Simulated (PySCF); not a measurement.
**Run report: C₂H₁₀GeNO (charge +1), NMR shielding calculation**

C₂H₁₀GeNO, charge +1, SMILES C[NH2+]C[O][GeH3], computed with common gauge origin PBE0/3-21G NMR shielding, non-relativistic, gas phase (PySCF 2.14.0).

Some settings of this run were made unusual or wrong on purpose. The geometry comes from this level: GFN2-xTB. Figures and captions count atoms from 1; the log counts them from 0 in places.

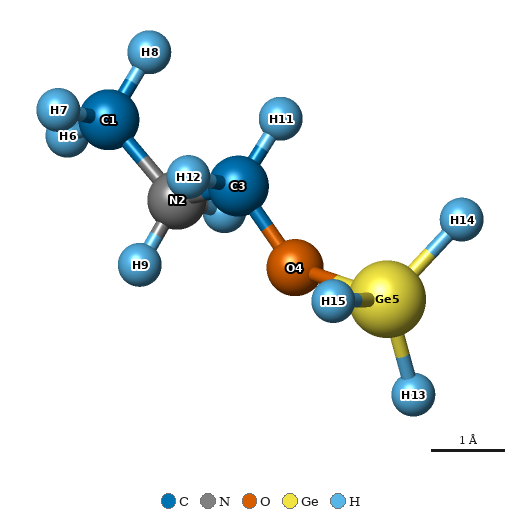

*The structure (ball-and-stick view, seen at a tilt; atoms are numbered from 1 in the order of the input). Sticks mark near contacts.*

### The input
```
{"job": {"kind": "nmr", "xc": "PBE0", "basis": "3-21G", "pop": true, "gauge": [10, 10, 10], "scf": {"guess": "1e", "max_cycle": 96}}, "charge": 1, "multiplicity": 1}
C     -2.374413    -0.036350     0.542398
N     -1.205518     0.166815    -0.330806
C      0.130876    -0.104220     0.316632
O      1.062128     0.138297    -0.650288
Ge     2.890356     0.012573    -0.555256
H     -3.293292     0.178239     0.000488
H     -2.403327    -1.067273     0.890143
H     -2.312446     0.623754     1.405482
H     -1.259740    -0.437978    -1.162232
H     -1.173406     1.134129    -0.681898
H      0.218732     0.565150     1.183741
H      0.124199    -1.147344     0.662022
H      3.135287     0.426545    -1.957069
H      3.291063     0.972052     0.521063
H      3.165089    -1.416399    -0.206331
```

The first line tells a small driver script what to run in PySCF; the rest is the geometry in Å.

Hardware: 1 CPU thread, shared host.

Command:
```bash
OMP_NUM_THREADS=1 python <driver script> task.json out
```

### Output
```
final grid: 111376 points
cycle   1  E = -2053.4605172020  dE =  1.678e+02  |g| = 9.985e+00  |ddm| = 7.822e+01
cycle   2  E = -2145.9761741470  dE = -9.252e+01  |g| = 7.123e+00  |ddm| = 8.065e+01
cycle   3  E = -2225.3675276132  dE = -7.939e+01  |g| = 8.870e+00  |ddm| = 2.738e+01
cycle   4  E = -2267.9081702531  dE = -4.254e+01  |g| = 2.878e+00  |ddm| = 1.183e+01
cycle   5  E = -2259.9998493452  dE =  7.908e+00  |g| = 5.708e+00  |ddm| = 1.857e+01
cycle   6  E = -2276.9966791915  dE = -1.700e+01  |g| = 1.016e+00  |ddm| = 1.660e+01
cycle   7  E = -2277.1416824808  dE = -1.450e-01  |g| = 7.445e-01  |ddm| = 1.353e+00
cycle   8  E = -2277.2503332955  dE = -1.087e-01  |g| = 1.241e-01  |ddm| = 7.925e-01
cycle   9  E = -2277.2549285615  dE = -4.595e-03  |g| = 9.735e-02  |ddm| = 2.705e-01
cycle  10  E = -2277.2565402051  dE = -1.612e-03  |g| = 3.073e-02  |ddm| = 8.404e-02
cycle  11  E = -2277.2568040960  dE = -2.639e-04  |g| = 5.971e-03  |ddm| = 3.738e-02
cycle  12  E = -2277.2568155746  dE = -1.148e-05  |g| = 2.526e-03  |ddm| = 1.095e-02
cycle  13  E = -2277.2568171807  dE = -1.606e-06  |g| = 2.431e-04  |ddm| = 2.528e-03
cycle  14  E = -2277.2568171961  dE = -1.535e-08  |g| = 5.000e-05  |ddm| = 3.224e-04
cycle  15  E = -2277.2568171968  dE = -7.185e-10  |g| = 9.015e-06  |ddm| = 6.496e-05
converged SCF energy = -2277.2568171968

GIAO shielding tensors (ppm)
atom      isotropic    diamagn.    paramagn.     s11        s22        s33       span
  0 C       14.301      25.780     -11.478   -381.745    -94.229    518.877    900.622
  1 N       79.745      54.695      25.049   -206.606    -13.186    459.026    665.632
  2 C      277.363     579.802    -302.439   -242.130    288.610    785.608   1027.738
  3 O      -20.818      51.516     -72.334   -914.688    112.976    739.259   1653.947
  4 Ge    1957.393    3079.117   -1121.724   1508.449   2036.020   2327.709    819.261
  5 H     -570.972    -932.374     361.403  -1097.503   -903.625    288.213   1385.715
  6 H     -368.002    -603.712     235.709   -895.778   -636.305    428.076   1323.854
  7 H      490.906     796.683    -305.776   -267.931    730.017   1010.634   1278.565
  8 H     -973.201   -1506.204     533.003  -1622.143  -1476.465    179.005   1801.148
  9 H      196.666     330.299    -133.633   -609.289    189.555   1009.732   1619.021
 10 H      811.365    1338.884    -527.519   -120.699   1162.861   1391.931   1512.630
 11 H     -258.911    -353.244      94.333   -931.038   -507.874    662.178   1593.216
 12 H     -668.175    -698.446      30.271  -2130.277  -1055.574   1181.326   3311.602
 13 H     2165.890    2486.265    -320.375     71.307   3185.949   3240.413   3169.106
 14 H     -623.852    -646.020      22.167  -2042.842   -988.977   1160.263   3203.105
```

### Outcome

```csv
quantity,value
outcome,converged
total energy,−2277.256817 hartree
HOMO,−11.85 eV
LUMO,−3.45 eV
"isotropic shielding, C",14.3 to 277.4 ppm
"isotropic shielding, N",79.7 ppm
"isotropic shielding, O",−20.8 ppm
"isotropic shielding, Ge",1957.4 ppm
"isotropic shielding, H",−973.2 to 2165.9 ppm
wall time,4.7 s
peak memory,0.47 GiB
```

Some settings of this run were drawn to be unusual or wrong; see gauge = [10, 10, 10]. It converged; results that depend on the unusual settings are not reference values. Spin–orbit coupling is left out, which matters for the heavy atoms.

Hardware: one thread of Arm Neoverse V2. The machine was shared with other jobs.
